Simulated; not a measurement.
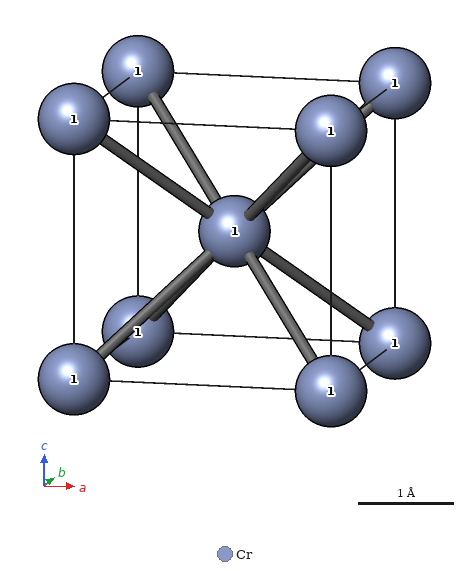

*The structure as given in the input (ball-and-stick view of the cell 2 times as large as that of the calculation, set on its symmetry axes, seen slightly off an axis; atoms are numbered from 1 in the order of the input). An atom can appear more than once, as a periodic image.*

Near neighbours in the periodic cell (some may lie outside the picture): Cr has 8 Cr at 2.41 Å.

**Geometry relaxation of Cr**

Cr (Im-3m, 1 atom in the cell), computed with DFT, LDA, PAW with the program's default frozen-core files, scalar-relativistic, spin-polarised.

The structure was built on a prototype by a generator; it need not be a known phase. It belongs to a series of runs on one base structure; here: cell relaxed at zero pressure. Figures and captions count atoms from 1; the log counts them from 0 in places.

Output
```
Engine: dft, aarch64-unknown-linux-gnu
Pseudopotentials: kind: paw
Pseudopotential: Cr, paw, valence charge 14, recommended cutoff 420 eV (normal), Cr.paw
Functional definition: SPW92
  exchange = slater_x
  correlation = pw_c
Crystal: 1 atoms, lattice volume = 10.842 Å³
Basis set: ecut = 420 eV, 201 PW (Γ)
Bands: 12, of which v1, the nominal top of the filled ones, is band 7 counted from 1 (6 counted from 0)
Symmetry: 48 space group operations
Space group: Im-3m (ITA 229), of the structure as read, at distance tolerance 2.2e-5 Å
Magnetic group: BNS 229.140 (UNI 1642), of the structure as read, at distance tolerance 2.2e-5 Å
k-points: 511 of 17576
Non-local potential: Cr, projectors of the file, l = 0: 3, l = 1: 2, l = 2: 3, l = 3: 1
PAW form: soft (Blöchl's): semilocal exchange-correlation on the pseudo side does not see the compensation charge
PAW frozen core: Cr, regenerated for the run's functional, and the local potential with it (the file was generated under x = pbe(κ = 0.804, μ = 0.2195149727645171), c = pbe(β = 0.06672455060314922))
PAW one-centre angular grid: Cr, 590 points (default); XC on 64 Gauss nodes
Initial density: superposition of atomic densities (chi_scale 0.1, normalization cell)
Starting moments: Σ|m| = 2 μB on 1 of 1 site
Initial wavefunctions: pseudopotential atomic-orbital guess
Functional: x = slater, c = lda
SCF iter   1: F=—  HF=-3324.665983 eV  |F-HF|=—  |Δ(HF+E_count)|=         —  Δρ=2.14e-1 (↑2.14e-1 ↓7.70e-2)  dr2=5.58e0  dr2_m=9.56e-1  M=0.760 μB ∫|m|=0.760 μB  β_m=0.30  ethr=3.10e-3  ⟨swp⟩=4.0  Hψ=58553  notcnv=0
Mixer restart at iter 1: flushing history
preconditioner: auto → none  [metal: Δε(μ)=0.003 eV  Ē_g=11.018 eV  σ=0.080 eV  W_gap=0.01  n_scr=0 (ndim 8)  ℏωp=27.6 eV  f_vac=0.000  D(μ)=1.01/eV (n_scr^D=12)]
SCF iter   2: F=—  HF=-3322.469104 eV  |F-HF|=—  |Δ(HF+E_count)|=    2.20e0  Δρ=8.17e-2 (↑8.17e-2 ↓5.40e-2)  dr2=2.53e-1  dr2_m=3.96e-1  M=0.784 μB ∫|m|=0.784 μB  β_m=0.36  ethr=3.10e-3  ⟨swp⟩=2.1  Hψ=32414  notcnv=0  defer=432
SCF iter   3: F=—  HF=-3323.326990 eV  |F-HF|=—  |Δ(HF+E_count)|=         —  Δρ=1.19e-1 (↑1.19e-1 ↓1.06e-1)  dr2=6.12e-2  dr2_m=1.23e0  M=0.041 μB ∫|m|=0.046 μB  β_m=1.00  ethr=1.81e-3  ⟨swp⟩=2.1  Hψ=19914  notcnv=0  defer=390
Mixer restart at iter 3: flushing history
SCF iter   4: F=—  HF=-3323.108235 eV  |F-HF|=—  |Δ(HF+E_count)|=   2.19e-1  Δρ=2.14e-2 (↑2.07e-2 ↓2.14e-2)  dr2=1.45e-1  dr2_m=3.69e-4  M=0.011 μB ∫|m|=0.011 μB  β_m=0.36  ethr=3.57e-4  ⟨swp⟩=2.2  Hψ=21650  notcnv=0  defer=389
SCF iter   5: F=—  HF=-3323.071606 eV  |F-HF|=—  |Δ(HF+E_count)|=   3.66e-2  Δρ=3.06e-3 (↑3.06e-3 ↓1.77e-3)  dr2=6.75e-4  dr2_m=2.09e-4  M=0.007 μB ∫|m|=0.007 μB  β_m=0.36  ethr=3.57e-4  ⟨swp⟩=2.5  Hψ=26754  notcnv=0  defer=155
SCF iter   6: F=—  HF=-3323.072442 eV  |F-HF|=—  |Δ(HF+E_count)|=   8.36e-4  Δρ=1.96e-3 (↑1.96e-3 ↓1.60e-3)  dr2=6.42e-4  dr2_m=1.15e-4  M=0.005 μB ∫|m|=0.005 μB  β_m=0.66  ethr=4.82e-6  ⟨swp⟩=2.4  Hψ=21679  notcnv=0  defer=133
SCF iter   7: F=—  HF=-3323.073726 eV  |F-HF|=—  |Δ(HF+E_count)|=   1.28e-3  Δρ=2.65e-4 (↑1.38e-4 ↓2.65e-4)  dr2=3.26e-6  dr2_m=3.16e-6  M=0.000 μB ∫|m|=0.000 μB  β_m=0.83  ethr=4.58e-6  ⟨swp⟩=1.9  Hψ=14606  notcnv=0  defer=133
SCF iter   8: F=—  HF=-3323.073736 eV  |F-HF|=—  |Δ(HF+E_count)|=   9.60e-6  Δρ=2.03e-5 (↑2.03e-5 ↓1.19e-5)  dr2=2.42e-8  dr2_m=7.17e-9  M=0.000 μB ∫|m|=0.000 μB  β_m=0.81  ethr=2.33e-8  ⟨swp⟩=2.0  Hψ=18896  notcnv=0  defer=133
SCF iter   9: F=—  HF=-3323.073736 eV  |F-HF|=—  |Δ(HF+E_count)|=   4.18e-8  Δρ=3.57e-6 (↑3.57e-6 ↓1.20e-6)  dr2=6.63e-10  dr2_m=4.22e-10  M=0.000 μB ∫|m|=0.000 μB  β_m=0.90  ethr=1.73e-10  ⟨swp⟩=2.9  Hψ=19857  notcnv=0  defer=133
SCF iter  10: F=—  HF=-3323.073736 eV  |F-HF|=—  |Δ(HF+E_count)|=   2.24e-9  Δρ=8.96e-7 (↑8.96e-7 ↓3.72e-7)  dr2=1.34e-10  dr2_m=9.32e-12  M=0.000 μB ∫|m|=0.000 μB  β_m=0.95  ethr=4.74e-12  ⟨swp⟩=1.5  Hψ=13952  notcnv=0  defer=133
SCF iter  11: F=-3323.073736 eV  HF=-3323.073736 eV  |F-HF|=4.55e-13  |Δ(HF+E_count)|=  6.64e-11  Δρ=4.28e-8 (↑4.28e-8 ↓1.96e-8)  dr2=3.14e-13  dr2_m=1.70e-14  M=-0.000 μB ∫|m|=0.000 μB  ethr=1.00e-12  ⟨swp⟩=3.0  Hψ=46029  notcnv=0
WARN: the starting moments were not kept: the SCF closed with an absolute magnetisation of 6.1e-8 μB, where they sum to 2 μB in size (1 site). That is at most 0.1 of that sum. Measured as dr2_m measures the in/out step, that magnetisation stands 2.4e-15 eV from none, at or under the dr2_threshold of 1.0e-7 eV: it is no larger than a step whose dr2_m would equal this threshold. The system may hold no moment; this SCF shows only that its start led to no more than that. To try another start: raise the starting moments (crystal.atoms[].spin, magnetization.per_species, magnetization.initial_magnetization, or on a non-collinear deck that types none of these the spinor_matrix: blocks that start its atoms; where the total moment is fixed, keep their sum and leave initial_magnetization as it is; typed ones take the place of any that the run laid by itself, positive ones on a crystal's lanthanoids without a Hubbard term where scf.initial_density.shell_occupations: [] is typed) or, if the notice of its spin-set hold's release reads "site moments contracting" or "site moments show no strong build", lengthen the hold (scf.mixing.spin_hold: { on: { confirm: 4 } }). Each may lead to a state that holds a moment. A second SCF, from the converged charge density, with the starting moments and any scf.initial_density.shell_occupations laid on it anew, would have followed, and was not run: the deck does not ask for one (magnetization.retry_lost_moments is false, the default). To let it run, set magnetization.retry_lost_moments: true and run the deck again, where that key's refused combinations let it; where memory then withholds it, that run's warning says so.
SCF 1 converged in 11 iterations: F = -3323.073736 eV  dr2 = 3.14e-13
  greatest PAW one-centre occupation: 1.000 electrons in one spin orbital (limit 2), on the Cr atom at site 0 (counted from 0), in its partial waves of l = 0
relax step   1: F+E_penalty+E_count = -3323.07373612 eV  Δ(F+E_penalty+E_count) = +0.000e0 eV  max|allowed force component| = 0.000e0 eV/Å  Δτ_max = 0.0000 Å  P = +0.001 GPa  Ω = 10.842 Å³  (11 SCF iters, accepted)
Initial density: handed on by an earlier stage of this run
Starting moments: Σ|m| = 2 μB on 1 of 1 site; this step starts from the density that it was given
Initial wavefunctions: pseudopotential atomic-orbital guess (no wavefunctions were taken with the density)
iter 1 solved again at ethr=4.73e-9 eV; its pass at ethr=3.10e-3 eV (dr2=6.62e-7 eV) is discarded
SCF iter   1: F=—  HF=-3323.073736 eV  |F-HF|=—  |Δ(HF+E_count)|=         —  Δρ=2.93e-8 (↑2.52e-8 ↓2.93e-8)  dr2=6.71e-14  dr2_m=1.91e-14  M=0.000 μB ∫|m|=0.000 μB  β_m=0.65  ethr=4.73e-9  ⟨swp⟩=3.0  Hψ=90255  notcnv=0
eigensolver tolerance schedule: the retry pair's looser diagonalisation over-reported the residual by 9870928.24 of it (diagonalisation noise at an unbounded share of the residual, at the tolerance the schedule requests for it); recorded, not acted on — ethr = c·dr2/N_el stays at c = 1.0e-1
preconditioner: auto → none  [metal: Δε(μ)=0.005 eV  Ē_g=10.166 eV  σ=0.080 eV  W_gap=0.01  n_scr=0 (ndim 8)  ℏωp=27.6 eV  f_vac=0.000  D(μ)=0.73/eV (n_scr^D=12)]
SCF iter   2: F=—  HF=-3323.073736 eV  |F-HF|=—  |Δ(HF+E_count)|=  3.37e-10  Δρ=4.55e-8 (↑4.55e-8 ↓3.27e-8)  dr2=3.10e-13  dr2_m=5.42e-15  M=0.000 μB ∫|m|=0.000 μB  β_m=0.30  ethr=1.00e-12  ⟨swp⟩=2.0  Hψ=17435  notcnv=0
SCF iter   3: F=-3323.073736 eV  HF=-3323.073736 eV  |F-HF|=9.09e-13  |Δ(HF+E_count)|=  9.09e-13  Δρ=3.51e-8 (↑3.51e-8 ↓2.15e-8)  dr2=2.15e-13  dr2_m=5.42e-15  M=-0.000 μB ∫|m|=0.000 μB  ethr=1.00e-12  ⟨swp⟩=2.9  Hψ=37919  notcnv=0
the starting moments were not kept: the SCF closed with an absolute magnetisation of 3.4e-8 μB, where they sum to 2 μB in size (1 site). That is at most 0.1 of that sum. Measured as dr2_m measures the in/out step, that magnetisation stands 7.8e-16 eV from none, at or under the dr2_threshold of 1.0e-11 eV: it is no larger than a step whose dr2_m would equal this threshold.
SCF 2 converged in 3 iterations: F = -3323.073736 eV  dr2 = 2.15e-13
relax step   2: F+E_penalty+E_count = -3323.07373612 eV  Δ(F+E_penalty+E_count) = +1.364e-12 eV  max|allowed force component| = 0.000e0 eV/Å  Δτ_max = 0.0000 Å  P = +0.001 GPa  Ω = 10.842 Å³  stress off target by 1.02e-3 GPa  SCF on the basis re-selected at this cell (its energy is not comparable with the rows above)  (3 SCF iters)
```

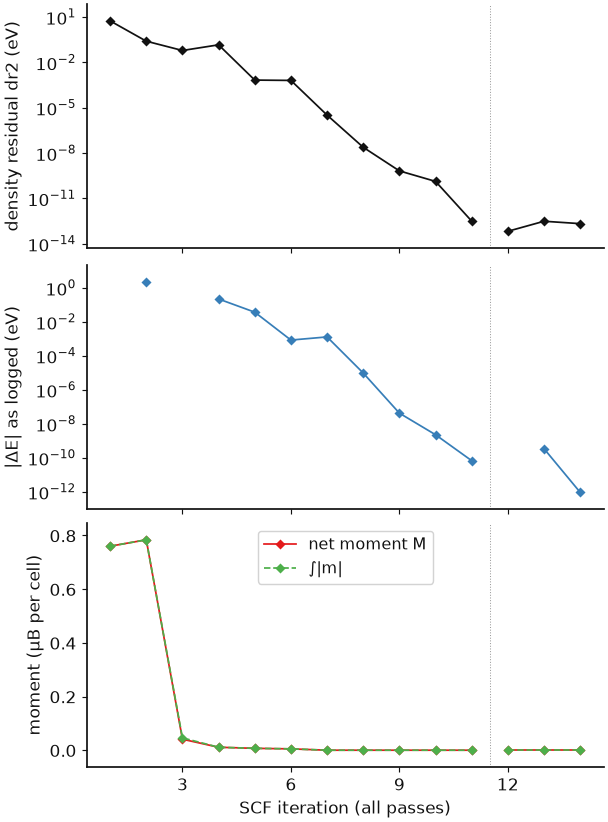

*Convergence of the self-consistent field: density residual dr2, size of the energy change and magnetic moment against the SCF iteration. The dotted lines part the SCF passes of the relaxation: geometry steps, rejected trials and re-solves on a re-selected basis.*

The passes take 11 and 3 iterations. The net moment goes from 0.8 to 0.0 μB per cell, and ∫|m| falls to zero.

```
basis re-selected at this cell: Δ(F+E_penalty+E_count) = +1.364e-12 eV, ΔP = -0.000 GPa vs the last step (what re-selecting the basis moved, of the pressure what is left beyond the Pulay correction that the steps carried, after the strain that the cell walked since its last selection, with what the two solves' SCF thresholds leave and, on support functions, any second-order correction that the steps lacked; it is no measure of the basis error at this ecutwfc). This SCF's stress stands 1.02e-3 GPa from its target on what of the cell is left free (relax.cell.stress_tol is 5.00e-2 GPa) and its largest allowed force component is 0.00e0 eV/Å (relax.f_tol is 5.00e-3 eV/Å): within both
SCF converged after 3 iterations
Magnetization: -0.0000 μB (7.0000 up, 7.0000 down)
Absolute magnetization: 0.0000 μB (∫|ρ↑−ρ↓|, with the PAW one-centre terms)
Spin contamination: 0.0000 ħ² per cell (⟨S²⟩ above its minimum at these occupations)
Per-site moments (μB) at R_I (Å): [(-1.4094387787659866e-8, 0.9961721228038436)]
Free energy (F): -3323.073736 eV
Harris-Foulkes:  -3323.073736 eV  (|F-HF|=9.09e-13)
Internal energy: -3323.058505 eV  (E = F + TS)
E sigma→0 (E₀):  -3323.066120 eV
Entropy (-TS):   -0.015231 eV (-15.231 meV/atom)
Fermi energy:    20.564925 eV
--- Per-component energies (eV) ---
  E_band       = -126.534680
  E_kinetic    = 345.615171
  E_local      = -1124.249458  (includes V_loc(G=0)·N_el)
  E_nonlocal   = 83.672857
  E_hartree    = 494.370091
  E_xc         = -139.947019
  E_vxc        = -179.544584  (∫ρ·V_xc dr)
  E_paw        = -1141.231796  (= ΣΔE_a)
  E_vpaw       = -240.769143  (= ΣTr[D̂ρ^β])
  E_aug_tail   = 0.000316  (compensation charges beyond the density's cutoff)
  E_ewald      = -1841.653792
  E_core_change = 0.365125  (= ΣΔE_core)
  E_smearing   = -0.015231  (= −TS)
  E_closure    = 0.000000  (closes the sum)
  Σ components = -3323.073736   (vs F -3323.073736, Δ=0.00e0)
--- Forces (eV/Å), atoms counted from 1 ---
  atom   1  Cr     0.00000000    -0.00000000    -0.00000000
  max |Σ_I F_I| component: 5.92e-31 eV/Å
--- Stress (GPa, compression-positive) ---
        0.001020       0.000000      -0.000000
        0.000000       0.001020      -0.000000
       -0.000000       0.000000       0.001020
  P = ⅓ Tr σ = 0.0010 GPa (0.010 kbar)
--- Band table (eV; the first three rows and the last of 1022) ---
  k-point 0 ↑: bands = ["-50.7203", "-21.7005", "-21.7005", "-21.7005", "12.5161", "19.5532", "19.5532", "19.5532", "21.7417", "21.7417", "43.4125", "43.4125"]
  k-point 1 ↑: bands = ["-50.7164", "-21.7181", "-21.7059", "-21.7007", "12.5853", "19.5250", "19.5492", "19.6020", "21.7087", "21.7436", "43.2628", "43.3987"]
  k-point 2 ↑: bands = ["-50.7048", "-21.7696", "-21.7215", "-21.7011", "12.7899", "19.4428", "19.5332", "19.7474", "21.6207", "21.7500", "42.8285", "43.3318"]
  k-point 510 ↓: bands = ["-50.2554", "-22.4823", "-22.4823", "-22.4823", "15.7809", "15.7809", "23.2737", "23.2737", "23.2737", "31.7283", "31.7283", "31.7283"]
--- Relaxed structure (1 steps of the walk, 1 accepted, 1 SCFs on fresh bases) ---
  F+E_penalty+E_count = -3323.07373612 eV   max|allowed force component| = 0.000e0 eV/Å   (the final SCF, on the basis selected at the relaxed cell)
  cell:  # Å, volume = 10.8420 Å³
    - [-1.3942793776, 1.3942793776, 1.3942793776]
    - [1.3942793776, -1.3942793776, 1.3942793776]
    - [1.3942793776, 1.3942793776, -1.3942793776]
  atoms:
    - { symbol: Cr, position: [0.0, 0.0, 0.0] }
```

File rho_z.tsv
```
# z_ang	rho[e/angstrom^3]	rho_spin[e/angstrom^3]
# format = dft-planar-average/11
# lattice	-1.394279378	1.394279378	1.394279378
# lattice	1.394279378	-1.394279378	1.394279378
# lattice	1.394279378	1.394279378	-1.394279378
# sites	1
# site	24	0.000000000	0.000000000	0.000000000
0.000000	2.785699e0	-7.062914e-9
0.134165	2.634584e0	-6.335013e-9
0.268329	2.235454e0	-4.125002e-9
0.402494	1.718717e0	-6.114213e-10
0.536658	1.221658e0	3.489714e-9
0.670823	8.331118e-1	7.143850e-9
0.804988	5.791412e-1	9.628623e-9
0.939152	4.410678e-1	1.089626e-8
1.073317	3.816336e-1	1.136355e-8
1.207481	3.665108e-1	1.146352e-8
1.341646	3.816336e-1	1.136355e-8
1.475811	4.410678e-1	1.089626e-8
1.609975	5.791412e-1	9.628623e-9
1.744140	8.331118e-1	7.143850e-9
1.878304	1.221658e0	3.489714e-9
2.012469	1.718717e0	-6.114213e-10
2.146634	2.235454e0	-4.125002e-9
2.280798	2.634584e0	-6.335013e-9
```

File v_z.tsv
```
# z_ang	v_es[eV]	v_tot_up[eV]	v_tot_dn[eV]
# format = dft-planar-average/11
# xc	lda
# density_cutoff_ev	1680
# datasets	Cr=:simpson_from_first_knot:soft:shift=-1658495
# lattice	-1.394279378	1.394279378	1.394279378
# lattice	1.394279378	-1.394279378	1.394279378
# lattice	1.394279378	1.394279378	-1.394279378
# sites	1
# site	24	0.000000000	0.000000000	0.000000000
0.000000	2.959427e0	-1.317295e1	-1.317295e1
0.134165	3.250693e0	-1.272606e1	-1.272606e1
0.268329	4.130680e0	-1.140623e1	-1.140623e1
0.402494	5.606344e0	-9.279215e0	-9.279215e0
0.536658	7.649375e0	-6.470420e0	-6.470420e0
0.670823	1.013664e1	-3.203412e0	-3.203412e0
0.804988	1.281056e1	1.712161e-1	1.712162e-1
0.939152	1.528873e1	3.193850e0	3.193850e0
1.073317	1.711158e1	5.355590e0	5.355590e0
1.207481	1.780553e1	6.163549e0	6.163549e0
1.341646	1.711158e1	5.355590e0	5.355590e0
1.475811	1.528873e1	3.193850e0	3.193850e0
1.609975	1.281056e1	1.712161e-1	1.712162e-1
1.744140	1.013664e1	-3.203412e0	-3.203412e0
1.878304	7.649375e0	-6.470420e0	-6.470420e0
2.012469	5.606344e0	-9.279215e0	-9.279215e0
2.146634	4.130680e0	-1.140623e1	-1.140623e1
2.280798	3.250693e0	-1.272606e1	-1.272606e1
```

Trajectory as extended XYZ (Å, eV, eV/Å), 2 frames, from step=1 to step=2
```
1
Lattice="-1.3943 1.3943 1.3943 1.3943 -1.3943 1.3943 1.3943 1.3943 -1.3943" Properties=species:S:1:pos:R:3:forces:R:3 step=1 energy=-3323.07374 pressure_GPa=0.00
Cr    0.0000    0.0000    0.0000    0.0000   0.0000   0.0000
1
Lattice="-1.3943 1.3943 1.3943 1.3943 -1.3943 1.3943 1.3943 1.3943 -1.3943" Properties=species:S:1:pos:R:3:forces:R:3 step=2 energy=-3323.07374 pressure_GPa=0.00
Cr    0.0000    0.0000    0.0000    0.0000   0.0000   0.0000
```

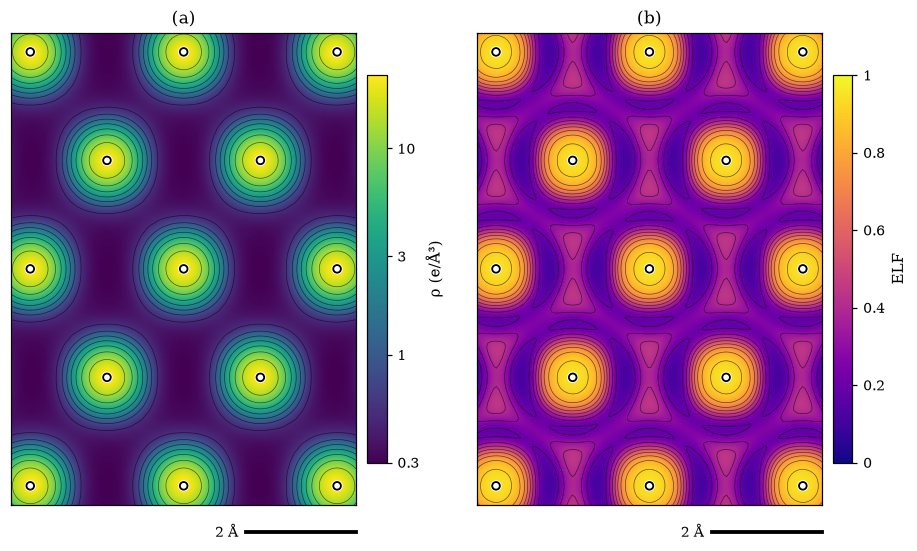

*(a) valence charge density (pseudo); (b) ELF on the (101̄) plane of the conventional cell. Circles mark the nuclei in the plane (Cr).*

Atoms in the plane: Cr. Cr–Cr (2.41 Å): the density is about 0.41 e/Å³ at the midpoint; the ELF is about 0.25 at the midpoint; no shared electron pair. Away from the nuclei the density in this plane falls to 0.3 e/Å³ at its lowest. The strong features right at Cr lie inside the PAW spheres (semicore, d or f shells) and say nothing about bonding. The fields are those of the smooth PAW valence density.

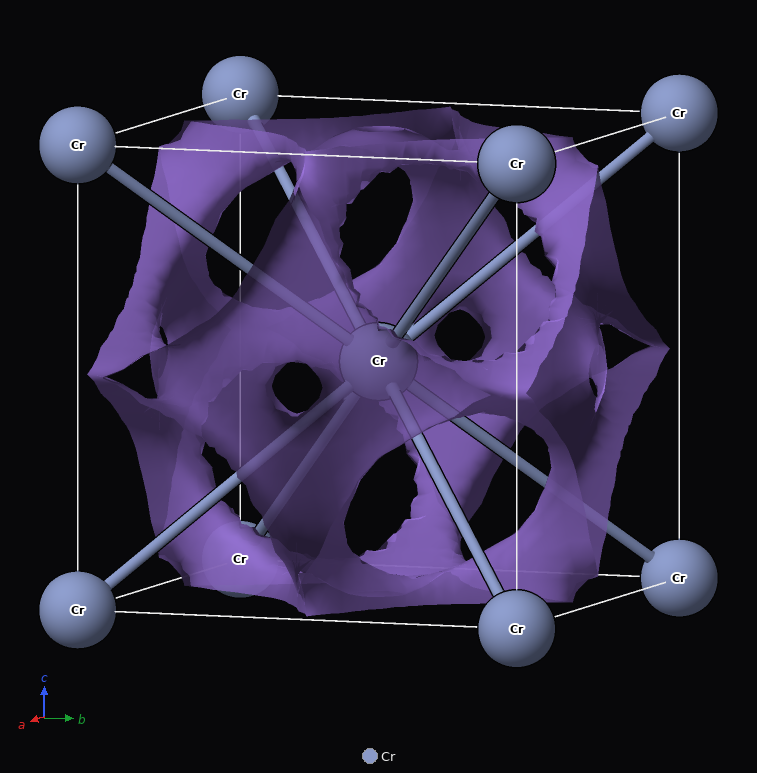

*Isosurface of the ELF at 0.4 (purple), seen slightly off an axis. Only the valence region is drawn (cores and ρ < 0.01 e/Å³ removed). Sticks mark near contacts. The outline is the cell set on symmetry axes.*

The ELF exceeds this value in one network that runs through the whole crystal, counted in one cell of 2 atoms. Profiles from the grid: Cr–Cr (2.41 Å): the ELF is about 0.25 at the midpoint (no shared electron pair).

The run was set up as follows.

Input file
```yaml
crystal:
  lattice:
    - [-1.3942793776, 1.3942793776, 1.3942793776]
    - [1.3942793776, -1.3942793776, 1.3942793776]
    - [1.3942793776, 1.3942793776, -1.3942793776]
  atoms:
    - { symbol: Cr, position: [0.0, 0.0, 0.0], spin: 2.0 }
magnetization:
  spin_polarized: true
kpoints:
  mp_grid: { grid: [26, 26, 26] }
scf:
  occupations: { method: fermi_dirac, width: 0.08 }
hamiltonian:
  xc: lda
  pseudopotentials: { kind: paw }
output:
  forces: true
  stress: true
  write_density: true
  write_potential: true
  elf: true
  volumetric_format: npy
relax:
  f_tol: 0.005
  max_steps: 40
  cell: {}
```

Launched with:
```bash
dft run input.yaml --threads 2 --pin off --max-ram 7168MiB --backend cpu --events-out ev --progress --plain --runs-dir out
```

Summary

- outcome: converged
- space group (tolerance 0.01 Å): Im-3m (229)
- electrons treated: 14
- free energy: −3323.0737 eV
- Fermi energy: 20.565 eV
- net moment of the cell: 0.00 μB
- integrated absolute moment: 0.00 μB
- pressure: 0.00 GPa
- final volume: 10.84 Å³
- largest force (length of the vector) at the end: under 0.001 eV/Å
- final cell: a = 2.415 Å, b = 2.415 Å, c = 2.415 Å, α = 109.47°, β = 109.47°, γ = 109.47°
- hardware: 2 threads of Arm Neoverse N1, 24 GiB of memory available, shared host
- wall time: 19 s (CPU time 36 s)
- peak memory: 0.43 GiB

Notes

Warnings of the run: some starting moments were not kept.
